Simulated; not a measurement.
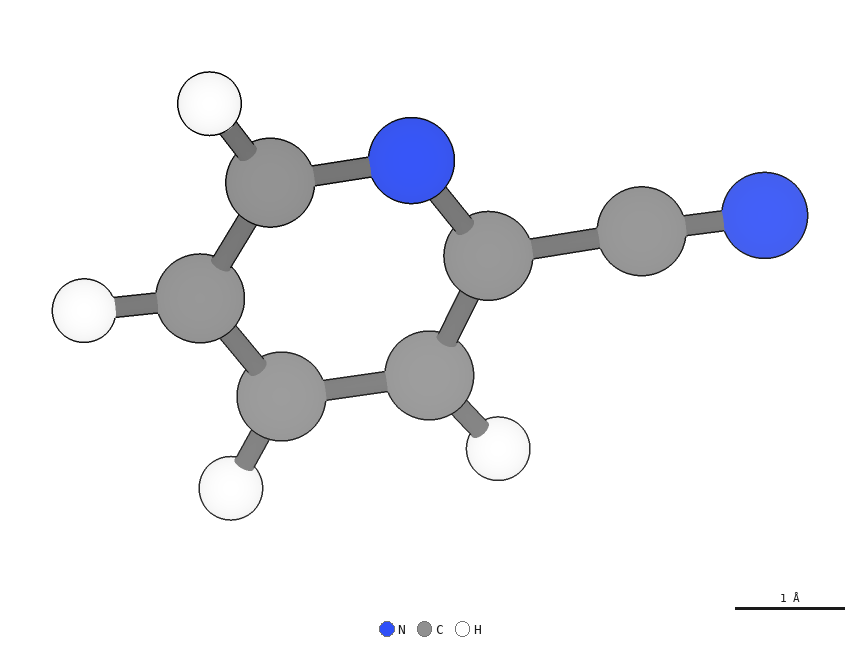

The picture shows the input geometry.

Input:

```yaml
crystal:
  periodic: [false, false, false]
  atoms:
    - {symbol: N, position_ang: [1.846762, -1.241807, 2.916669]}
    - {symbol: C, position_ang: [1.258244, -0.930644, 1.978453]}
    - {symbol: C, position_ang: [0.529274, -0.490493, 0.820335]}
    - {symbol: C, position_ang: [0.339489, 0.872742, 0.616954]}
    - {symbol: C, position_ang: [-0.365669, 1.268282, -0.506069]}
    - {symbol: C, position_ang: [-0.845055, 0.296563, -1.366890]}
    - {symbol: C, position_ang: [-0.598155, -1.037506, -1.067535]}
    - {symbol: N, position_ang: [0.074053, -1.437028, 0.001147]}
    - {symbol: H, position_ang: [0.737326, 1.588889, 1.324371]}
    - {symbol: H, position_ang: [-0.536753, 2.319854, -0.703406]}
    - {symbol: H, position_ang: [-1.401897, 0.560360, -2.257511]}
    - {symbol: H, position_ang: [-0.960618, -1.824311, -1.722418]}
basis:
  gaussian: {orbitals: def2-SVP}
hamiltonian: {xc: {name: r2SCAN}, dispersion: d3bjatm}
md: {timestep: 1 fs, n_steps: 30, ensemble: nve, temperature: 300, initial_velocities: maxwell_boltzmann, seed: 203}
```

It was started with:

```sh
dft run in.yaml --threads 2 --pin off --events-out ev --progress --plain --max-ram 22528MiB --backend cpu
```

Output (its end):

```
mean field -9253.71242360 eV, -340.0676591759 hartree, gradient 1.4e-5 eV, S^2 0.000000; 1 other end points of the search recorded, 0 dependent functions left out
the calculation of the forces begins
reference -9253.71243246 eV, -340.0676595014 hartree; 27, 27 occupied and 105, 105 virtual orbitals, 1524 factors
md step    30: t =    30.00 fs  T =   207.7 K  F+E_penalty+E_count = -9253.80792057 eV  E_kin = 0.268478 eV  conserved = -9253.53944212 eV  (55 SCF iters)
Total energy: -9253.80792943 eV, -340.0711689502 hartree
Atom 0 at     1.933223    -1.354861     2.873720 Å, force     0.485663    -0.269533     0.830903 eV/Å
Atom 1 at     1.260429    -0.918184     2.041356 Å, force    -1.273071     0.881929    -1.983542 eV/Å
Atom 2 at     0.485058    -0.429280     0.865963 Å, force     0.300462    -1.159505     0.643928 eV/Å
Atom 3 at     0.266412     0.933661     0.626496 Å, force     0.473325     0.362077     0.743702 eV/Å
Atom 4 at    -0.370283     1.284942    -0.562959 Å, force     0.067307    -0.109556    -0.022663 eV/Å
Atom 5 at    -0.802358     0.289537    -1.422393 Å, force    -0.134145    -1.064399    -0.298403 eV/Å
Atom 6 at    -0.562971    -1.067590    -1.074764 Å, force    -0.529483     1.462687     0.711857 eV/Å
Atom 7 at     0.034349    -1.423749     0.051282 Å, force     0.744569     0.501744     0.522848 eV/Å
Atom 8 at     0.582725     1.708282     1.368978 Å, force    -0.108388    -0.619077    -0.593613 eV/Å
Atom 9 at    -0.508076     2.322588    -0.826540 Å, force    -0.190578     0.524234     0.014733 eV/Å
Atom 10 at    -1.379094     0.497817    -2.333452 Å, force     0.256007     0.146461     0.070906 eV/Å
Atom 11 at    -1.008644    -1.857515    -1.649337 Å, force    -0.091668    -0.657062    -0.640657 eV/Å
Dipole moment:    -0.547704     0.729347    -0.768479 e Å
```

The calculation finished and met its thresholds.

Time and hardware: the run behind this (12 atoms in its input) took 2.1 min on 2 threads of AMD EPYC 7R13. The host was shared, so the time is rough. The program was a development build.
